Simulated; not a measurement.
# C$_{2}$HAlF (SMILES [F][AlH-]1[C][C]1) (charge −1): what the fields show

```xyz
5

C    -0.5535    1.4541    0.4224
C    -1.3043    0.5753   -0.0991
Al    0.4908   -0.1919    0.1509
F     1.6085   -0.3816   -1.1388
H     0.9494   -1.2477    1.2700
```

Geometry: PBE0-D3(BJ)/def2-SVPD.

Theory: isolated molecule in a Gaussian basis; Kohn-Sham density functional theory, functional PBE0.

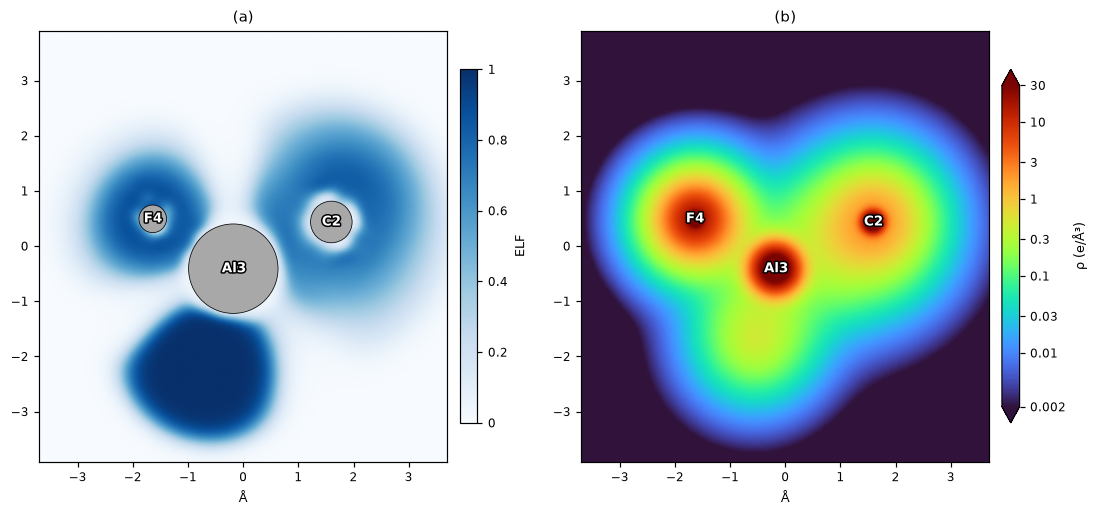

Figure 1. (a) electron localisation function; (b) total electron density on the plane of atoms C2, Al3 and F4. Grey discs cover the atomic cores in the ELF map.

> Interpret the plot.

The section cuts through C, Al and F sites.
Al–F (1.72 Å): the density is about 0.77 e/Å³ at the midpoint; the ELF peaks at about 0.85 in the valence shell of F, 0.6 Å from its nucleus, and is about 0.40 at the midpoint.
C–Al (1.97 Å): the density is about 0.59 e/Å³ at the midpoint; the ELF peaks at about 0.70 in the valence shell of C, 0.8 Å from its nucleus, and is about 0.60 at the midpoint.
The ELF also peaks beside F4 and C2, away from the bonds: lone-pair regions.

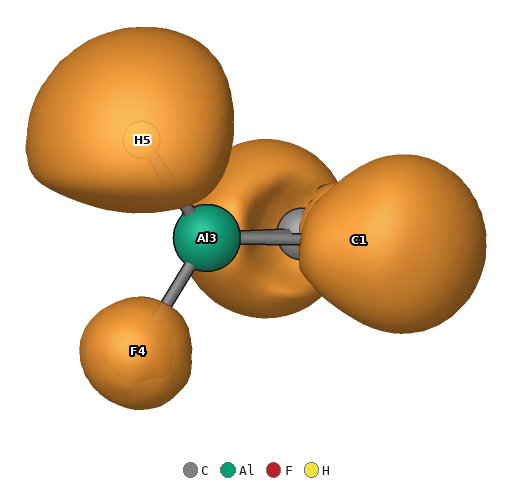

Figure 2. Isosurface of the ELF at 0.8 (orange), seen at a tilt. Only the valence region is drawn (cores and ρ < 0.01 e/Å³ removed).

> Identify the bonds, lone pairs and shells in this picture.

The ELF exceeds this value in one region between bonded C–C atoms (shared pairs), one region around a hydrogen nucleus, two lobes on C, pointing away from the bonds (lone pairs) and one region wrapped around F (its valence shell).


C–C (1.27 Å): the ELF peaks at about 0.90 between the atoms: a short, multiple covalent bond.

Timing: the run behind this (5 atoms in its input) needed 5.7 s on one thread of Arm Neoverse V1. Launch command: `dft run input.yaml --threads 1 --pin off --max-ram 2610MiB --events-out events.jsonl --progress --plain --runs-dir runs`. The host was shared, so the time is rough. The program was a development build.
